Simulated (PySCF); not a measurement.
**C2H7Cl3InN: geometry relaxation**

C2H7Cl3InN (In(NHMe2)Cl3), computed with PBE0-D3(BJ)/def2-SVP geometry optimisation, gas phase (PySCF 2.14.0).

It belongs to a series of runs on one base structure; here: donor: NH3 to NHMe2.

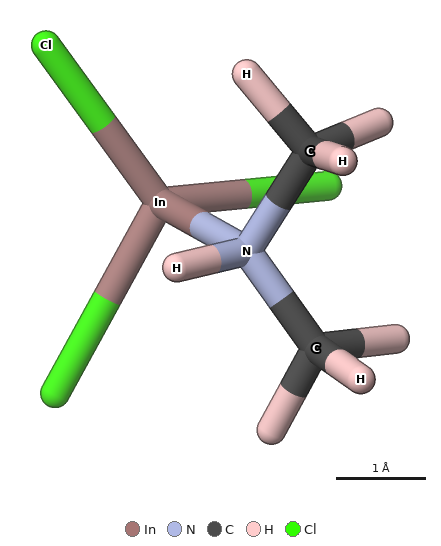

Fig. 1: The starting structure (stick view, seen at a tilt). Sticks mark near contacts. Bond lengths as drawn: Cl–In 2.27 to 2.48 Å, C–H 1.05 to 1.17 Å, C–N 1.35 to 1.42 Å, H–N 1.01 Å and In–N 2.37 Å.

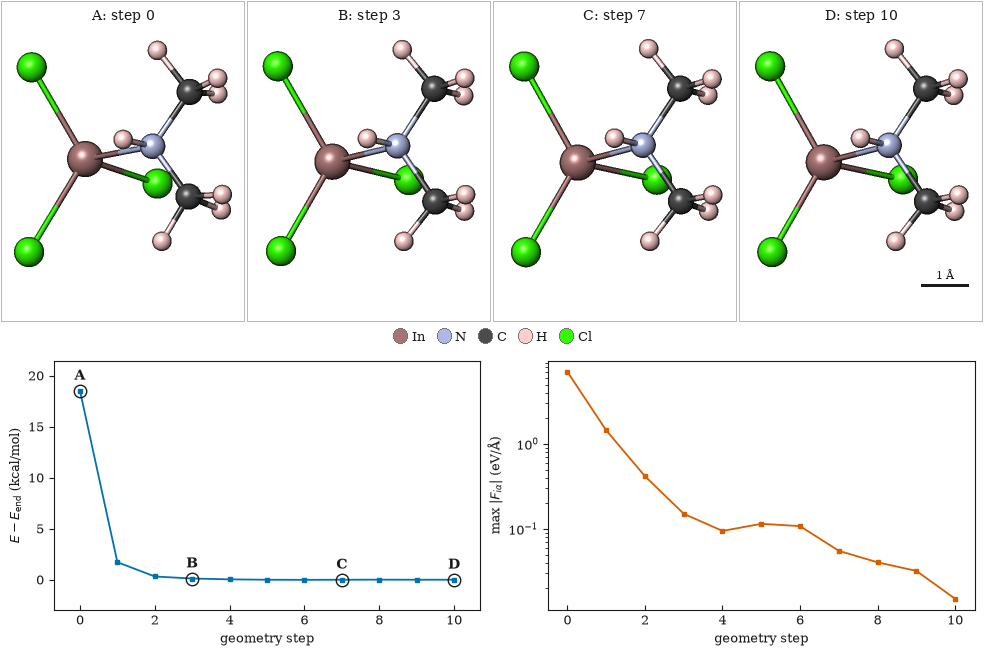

Fig. 2: Frames of the relaxation (ball-and-stick view, seen at a tilt) above the curves, on which the letters mark them (steps are counted from 0).

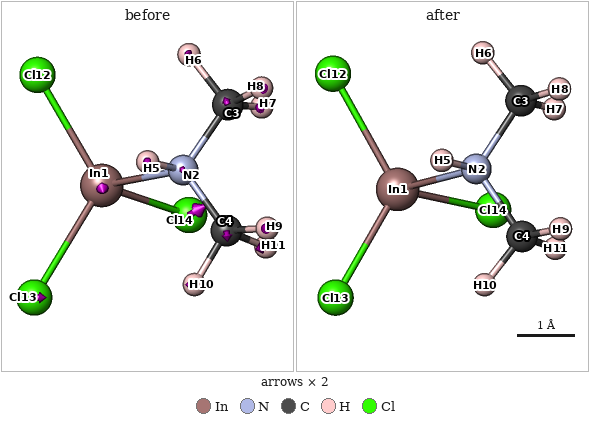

Fig. 3: Before (left) and after (right) the relaxation, at one scale (ball-and-stick view, seen at a tilt). The pink arrows give the displacements, magnified 2 times. The energy falls by 18.5 kcal/mol in 10 geometry steps. Largest force component: 7 eV/Å at the start, 0.015 eV/Å at the end. Cl14 moves most after the best rigid fit: 0.22 Å. By element the largest moves are Cl 0.22 Å, In 0.13 Å, H 0.11 Å, C 0.10 Å, N 0.04 Å. Among the contacts that change: In1–Cl13 2.485 → 2.348 Å, N2–C4 1.348 → 1.467 Å, In1–N2 2.371 → 2.283 Å, In1–Cl12 2.270 → 2.352 Å. Among the angles that change: H6–C3–H8 102.1° → 109.8°, N2–C4–H9 118.6° → 111.5°, H10–C4–H11 101.9° → 108.4°. (Atoms are counted from 1 in the order of the input.)

These pictures come from the run below.

The input:
```
{"job": {"xc": "PBE0", "basis": "def2-SVP", "d3": "d3bj", "grid": 1, "maxiter": 30, "shake": 0.03, "kind": "geom"}, "charge": 0, "multiplicity": 1}
In     0.212560     0.212640    -1.987480
N      0.152220     0.301160     0.380690
C      0.890850    -0.802100     0.891420
C     -1.090930     0.341340     0.901410
H      0.620750     1.169090     0.606000
H      1.949570    -0.736660     0.500270
H      0.518990    -1.738400     0.603010
H      1.046880    -0.752390     1.996530
H     -1.209060     0.411480     2.064250
H     -1.732020     1.182380     0.524580
H     -1.727700    -0.585960     0.624360
Cl     2.449110     0.299870    -2.366700
Cl    -1.045660     2.322060    -2.361790
Cl    -1.054990    -1.668330    -2.333320
```

The first line tells a small driver script what to run in PySCF; the rest is the geometry in Å.

Run as:
```bash
OMP_NUM_THREADS=1 python <driver script> task.json out
```

Output:
```
step   0  E = -1704.93690379  max force = 0.137084
step   1  E = -1704.96367306  max force = 0.028127
step   2  E = -1704.96590221  max force = 0.008118
step   3  E = -1704.96622143  max force = 0.002935
step   4  E = -1704.96634976  max force = 0.001844
step   5  E = -1704.96641086  max force = 0.002234
step   6  E = -1704.96642506  max force = 0.002101
step   7  E = -1704.96641164  max force = 0.001074
step   8  E = -1704.96639550  max force = 0.000787
step   9  E = -1704.96640992  max force = 0.000625
step  10  E = -1704.96640839  max force = 0.000293
optimisation converged
```

Trajectory as extended XYZ (Å, eV, eV/Å), 8 of the 11 frames kept, from step=0 to step=10:
```
14
Properties=species:S:1:pos:R:3:forces:R:3 step=0 energy=-46393.69623
In    0.2126    0.2126   -1.9875   -1.5765   1.8365   0.3112
N     0.1522    0.3012    0.3807    2.6004   0.1788  -1.7278
C     0.8909   -0.8021    0.8914    3.9131   1.0544   1.1014
C    -1.0909    0.3413    0.9014   -7.0491  -0.3392   2.4829
H     0.6208    1.1691    0.6060    0.4572   0.3281  -0.0922
H     1.9496   -0.7367    0.5003   -0.8510  -0.1617   0.0610
H     0.5190   -1.7384    0.6030   -1.0761  -1.6183  -0.5369
H     1.0469   -0.7524    1.9965   -0.5528  -0.1146  -0.3162
H    -1.2091    0.4115    2.0642    0.7301  -0.1496  -1.5850
H    -1.7320    1.1824    0.5246    0.7123  -0.3072  -0.0222
H    -1.7277   -0.5860    0.6244    1.1134   1.0900   0.2564
Cl    2.4491    0.2999   -2.3667    1.1691   0.0177  -0.1362
Cl   -1.0457    2.3221   -2.3618    0.6890  -1.1644   0.2623
Cl   -1.0550   -1.6683   -2.3333   -0.2790  -0.6504  -0.0587
14
Properties=species:S:1:pos:R:3:forces:R:3 step=1 energy=-46394.42466
In    0.2173    0.2422   -1.9350   -0.0991   0.0274   0.1847
N     0.1499    0.3118    0.3755    0.8836   0.0879  -0.6193
C     0.9508   -0.8025    0.8729    0.3123  -0.1993   0.3643
C    -1.1921    0.3681    0.8760   -1.4463   0.0260   0.7024
H     0.6333    1.1873    0.5879   -0.0679  -0.0146   0.0081
H     1.9753   -0.7654    0.4666   -0.1989   0.1235  -0.1570
H     0.4924   -1.7488    0.5543   -0.0540  -0.0203   0.0426
H     1.0453   -0.7842    1.9730   -0.1925  -0.0638  -0.0010
H    -1.2496    0.4372    1.9801    0.2364  -0.0108  -0.0720
H    -1.7539    1.2249    0.4705    0.3264   0.0274  -0.1429
H    -1.7753   -0.5227    0.5948    0.2697  -0.1104  -0.1590
Cl    2.5346    0.3685   -2.2777    0.0248  -0.0285   0.0176
Cl   -1.0561    2.1785   -2.2350   -0.0564   0.2482  -0.1482
Cl   -0.9912   -1.7387   -2.2607    0.0619  -0.0928  -0.0203
14
Properties=species:S:1:pos:R:3:forces:R:3 step=3 energy=-46394.49400
In    0.2279    0.2897   -1.9019   -0.0594   0.0429  -0.0293
N     0.1548    0.3070    0.3742    0.1509  -0.0567  -0.0252
C     0.9329   -0.8230    0.8950   -0.1015   0.0049   0.0089
C    -1.2264    0.3530    0.8571    0.0246  -0.0191  -0.0247
H     0.6278    1.1800    0.6145   -0.0110  -0.0009   0.0588
H     1.9517   -0.7713    0.4880    0.0170  -0.0185   0.0241
H     0.4643   -1.7592    0.5550    0.0292   0.0311  -0.0082
H     0.9634   -0.8187    1.9967    0.0208   0.0027   0.0027
H    -1.2647    0.4023    1.9578   -0.0311  -0.0045  -0.0125
H    -1.7228    1.2304    0.4212   -0.0454  -0.0070   0.0186
H    -1.7449   -0.5536    0.5126   -0.0359   0.0284   0.0146
Cl    2.5589    0.3864   -2.1920    0.0149  -0.0147  -0.0073
Cl   -1.0037    2.2527   -2.2847    0.0108   0.0263  -0.0117
Cl   -0.9387   -1.7194   -2.2504    0.0162  -0.0149  -0.0088
14
Properties=species:S:1:pos:R:3:forces:R:3 step=4 energy=-46394.49749
In    0.2347    0.3112   -1.9022   -0.0232   0.0286  -0.0030
N     0.1597    0.3028    0.3773   -0.0040  -0.0193   0.0198
C     0.9277   -0.8320    0.9023   -0.0494   0.0335  -0.0092
C    -1.2310    0.3472    0.8474    0.0948  -0.0260  -0.0452
H     0.6297    1.1718    0.6373   -0.0126   0.0043   0.0307
H     1.9540   -0.7815    0.5124   -0.0104  -0.0041   0.0221
H     0.4648   -1.7640    0.5486   -0.0012  -0.0149  -0.0193
H     0.9411   -0.8337    2.0043    0.0173  -0.0023   0.0014
H    -1.2807    0.3841    1.9482   -0.0211  -0.0047  -0.0199
H    -1.7244    1.2300    0.4176   -0.0074  -0.0106   0.0144
H    -1.7498   -0.5535    0.4875   -0.0104   0.0271   0.0134
Cl    2.5674    0.3867   -2.1889    0.0145  -0.0108  -0.0057
Cl   -0.9822    2.2840   -2.2829    0.0069   0.0044  -0.0011
Cl   -0.9303   -1.6969   -2.2658    0.0063  -0.0049   0.0017
14
Properties=species:S:1:pos:R:3:forces:R:3 step=6 energy=-46394.49954
In    0.2670    0.3598   -1.8896    0.0512  -0.0134   0.0128
N     0.1658    0.3007    0.3904   -0.1080   0.0466   0.0472
C     0.9045   -0.8538    0.9080    0.0447  -0.0113  -0.0176
C    -1.2386    0.3392    0.8198    0.0340  -0.0018  -0.0127
H     0.6281    1.1581    0.6989    0.0067  -0.0026  -0.0164
H     1.9455   -0.8018    0.5598   -0.0082   0.0039  -0.0041
H     0.4510   -1.7713    0.5076   -0.0134  -0.0122  -0.0015
H     0.8825   -0.8872    2.0094   -0.0141  -0.0084   0.0002
H    -1.3246    0.3395    1.9186    0.0033  -0.0030   0.0003
H    -1.7176    1.2384    0.4084    0.0133   0.0048  -0.0020
H    -1.7556   -0.5430    0.4162    0.0059  -0.0028  -0.0070
Cl    2.6042    0.3735   -2.1638   -0.0065  -0.0025  -0.0036
Cl   -0.9252    2.3462   -2.2682   -0.0035   0.0006   0.0035
Cl   -0.9062   -1.6421   -2.2722   -0.0053   0.0022   0.0009
14
Properties=species:S:1:pos:R:3:forces:R:3 step=7 energy=-46394.49918
In    0.2967    0.3809   -1.8770    0.0447  -0.0174   0.0089
N     0.1645    0.3029    0.4012   -0.0553   0.0384   0.0145
C     0.8869   -0.8668    0.9073    0.0406  -0.0261  -0.0064
C    -1.2454    0.3406    0.8046   -0.0284   0.0084   0.0171
H     0.6257    1.1520    0.7332    0.0135  -0.0042  -0.0215
H     1.9343   -0.8143    0.5797   -0.0039   0.0031  -0.0076
H     0.4346   -1.7725    0.4783   -0.0044   0.0025   0.0069
H     0.8442   -0.9240    2.0072   -0.0145  -0.0058  -0.0010
H    -1.3529    0.3188    1.9012    0.0061  -0.0015   0.0035
H    -1.7120    1.2509    0.4036    0.0096   0.0050  -0.0050
H    -1.7600   -0.5298    0.3735    0.0057  -0.0033  -0.0100
Cl    2.6348    0.3573   -2.1398   -0.0105   0.0002  -0.0022
Cl   -0.8831    2.3741   -2.2598   -0.0014  -0.0027   0.0056
Cl   -0.8879   -1.6139   -2.2698   -0.0020   0.0034  -0.0027
14
Properties=species:S:1:pos:R:3:forces:R:3 step=9 energy=-46394.49913
In    0.3060    0.3799   -1.8740    0.0239  -0.0141   0.0056
N     0.1622    0.3041    0.4035   -0.0132   0.0189  -0.0023
C     0.8822   -0.8691    0.9068    0.0146  -0.0158  -0.0010
C    -1.2480    0.3443    0.8030   -0.0321   0.0042   0.0175
H     0.6256    1.1514    0.7365    0.0122  -0.0024  -0.0138
H     1.9299   -0.8170    0.5802   -0.0015   0.0007  -0.0035
H     0.4281   -1.7723    0.4739    0.0000   0.0049   0.0051
H     0.8367   -0.9308    2.0063   -0.0078  -0.0031  -0.0003
H    -1.3583    0.3200    1.8994    0.0032  -0.0010  -0.0005
H    -1.7104    1.2570    0.4025    0.0045   0.0029  -0.0034
H    -1.7627   -0.5240    0.3678    0.0004   0.0007  -0.0061
Cl    2.6435    0.3513   -2.1338   -0.0039  -0.0004  -0.0009
Cl   -0.8720    2.3738   -2.2585   -0.0019   0.0015   0.0038
Cl   -0.8823   -1.6123   -2.2704    0.0017   0.0029  -0.0002
14
Properties=species:S:1:pos:R:3:forces:R:3 step=10 energy=-46394.49909
In    0.3099    0.3777   -1.8730    0.0129  -0.0077   0.0021
N     0.1612    0.3045    0.4035   -0.0084   0.0051   0.0012
C     0.8804   -0.8697    0.9069    0.0032  -0.0023   0.0000
C    -1.2494    0.3466    0.8025   -0.0151   0.0027   0.0085
H     0.6258    1.1515    0.7356    0.0100  -0.0021  -0.0091
H     1.9280   -0.8180    0.5800   -0.0006  -0.0011   0.0000
H     0.4255   -1.7723    0.4738   -0.0008   0.0020   0.0019
H     0.8343   -0.9318    2.0063   -0.0041  -0.0015   0.0003
H    -1.3599    0.3226    1.8989    0.0009  -0.0008  -0.0008
H    -1.7099    1.2598    0.4012    0.0018   0.0017  -0.0014
H    -1.7647   -0.5214    0.3670   -0.0004   0.0030  -0.0035
Cl    2.6471    0.3480   -2.1319   -0.0009  -0.0004  -0.0004
Cl   -0.8681    2.3722   -2.2571    0.0000   0.0005   0.0015
Cl   -0.8795   -1.6136   -2.2704    0.0016   0.0008  -0.0002
```

Results in brief:

| quantity | value |
| --- | --- |
| outcome | converged |
| total energy | −1704.966408 hartree |
| dipole moment | 6.12 D |
| point group | C1 |
| hardware | 1 CPU thread, shared host |
| wall time | 85 s |
| peak memory | 0.67 GiB |

Hardware used: one thread of AMD EPYC 9R45. The machine was shared with other jobs.
